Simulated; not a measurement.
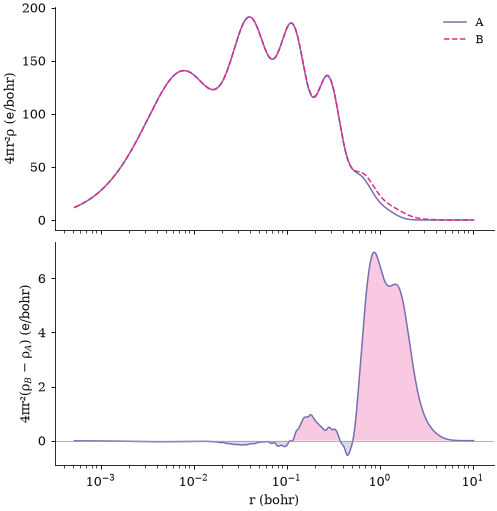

Two charge states of curium were computed: Cm²⁺ in [Xe] 4f14 5d10 5f8 6s1 6p6 7s1 (high spin); Cm¹³⁺ in [Xe] 4f14 5d9 5f1 6s2 6p3 (high spin). Method: scalar-relativistic Kohn-Sham, PBE, spin-polarised, spherical densities, finite nucleus; computed with the in-house radial solver.

The plot shows both radial densities and the radial density of run B less that of run A; on the logarithmic r axis, areas aren't charges.

**Assign A and B and describe the change of the density.**

A is Cm¹³⁺ in [Xe] 4f14 5d9 5f1 6s2 6p3 (high spin); B is Cm²⁺ in [Xe] 4f14 5d10 5f8 6s1 6p6 7s1 (high spin). B holds 11 electrons more than A where the difference is positive (most at r = 0.87 bohr) and hardly less anywhere, a net change of +11. The energy of B less that of A is −1299 eV.

Of two timed runs behind this, the shorter needed 0.32 s of wall time and the longer 0.37 s, on one thread (processor not recorded).
